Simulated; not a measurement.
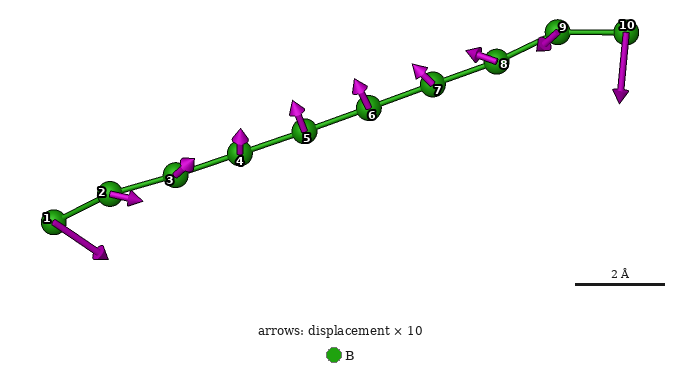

This is a relaxation of B₁₀. The starting structure is drawn; purple arrows show the displacements, 10 times their true length. The two geometries are superimposed by the best rigid fit.

The picture is a ball-and-stick view, seen from a free direction.

The start comes from PBE-D4/def2-SVP.

All numbers below come from an electronic-structure code, RKS PBE0-D4/def2-TZVP. Settings: force threshold 0.005 eV/Å; at most 150 steps.

What did the optimiser do to the structure, and how much energy did it gain?

The largest move after the best rigid fit is that of B1, 0.17 Å. Some distances before and after: B1–B2 1.627 → 1.668 Å, B3–B4 1.561 → 1.526 Å, B4–B5 1.570 → 1.546 Å, B2–B3 1.555 → 1.543 Å. Bond angles that change, for instance: B7–B8–B9 173.7° → 175.9°. After 9 geometry steps the energy has fallen by 1.78 kcal/mol. Largest force component: 0.79 eV/Å at the start, 0.0048 eV/Å at the end. The forces were under the threshold at step 5 (counted from 0), but the run went on from there.

Time and hardware: a run of the PBE0-D4/def2-TZVP relaxation behind this (10 atoms in its input) took 2.9 min on 4 threads of Arm Neoverse V2. Command: `dft run in.yaml --threads 4 --pin off --events-out ev --progress --plain --max-ram 10444MiB`. The host was shared, and the program was a development build.
